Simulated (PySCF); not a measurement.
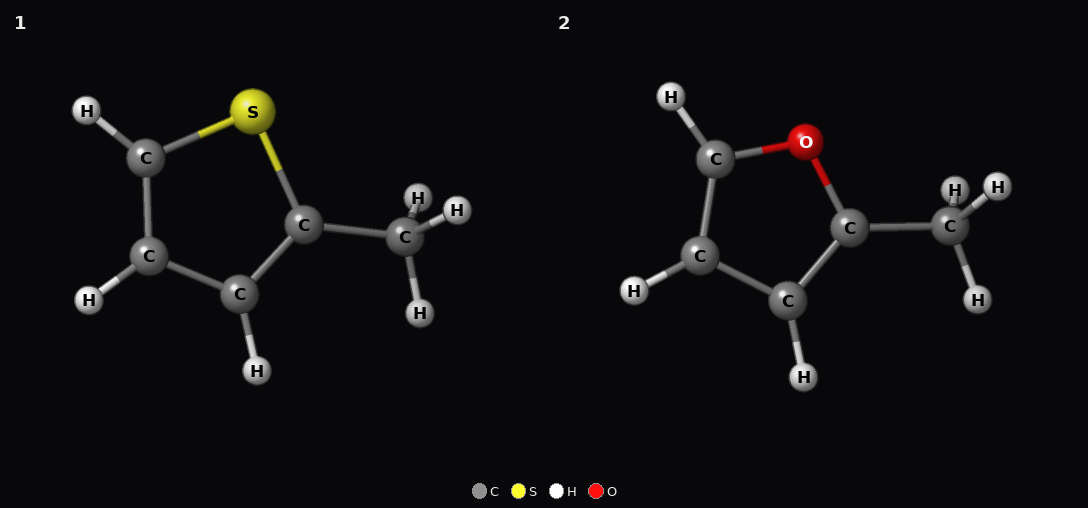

2 molecules with one skeleton, seen from the same side and at one scale. Each species is neutral and a spin singlet. Computed geometries: PBE0-D3(BJ)/def2-SVP optimisations, one conformation each. Properties computed with PySCF 2.14.0.

One atom differs, called X below: S in panel 1, O in panel 2. Their formulas are C5H6S (`Cc1cccs1`), C5H6O (`Cc1ccco1`).

Question: In which is the mean GIAO shielding of the 2 C atoms bonded to X larger (PBE0/pcSseg-1)?

Answer: In panel 1 (X = S).

Question: In which is the angle C–X–C larger (PBE0-D3(BJ)/def2-SVP)?

Answer: In panel 2 (X = O).

Give the values. With PBE0-D3(BJ)/def2-SVP: mean length of X–C (Å), angle C–X–C (°). With PBE0/pcSseg-1: dipole moment (D), HOMO energy (Kohn–Sham orbital) (eV), HOMO–LUMO gap (eV), Hirshfeld charge of X (e), mean GIAO shielding of the 2 C atoms bonded to X (ppm).

```
                                              quantity  1 (S)  2 (O)   2 − 1
                                mean length of X–C (Å)  1.725  1.352  −0.373
                                       angle C–X–C (°)   92.5  108.0   +15.5
                                     dipole moment (D)   0.69   0.57   −0.12
                  HOMO energy (Kohn–Sham orbital) (eV)  −6.58  −6.33   +0.25
                                    HOMO–LUMO gap (eV)   6.25   6.80   +0.55
                             Hirshfeld charge of X (e)   0.09  −0.07   −0.16
mean GIAO shielding of the 2 C atoms bonded to X (ppm)   44.2   34.5    −9.7
```

Wall times with 12 atoms in the input: PBE0/pcSseg-1 NMR shielding (2 runs), 8.7 to 11 s each; PBE0-D3(BJ)/def2-SVP geometry optimisation (2 runs), 24 to 37 s each. They ran on one thread of Intel Xeon at 2.3 GHz (where recorded). The times give a sense of scale, and aren't a controlled comparison. Some hosts were shared, so the times are rough.
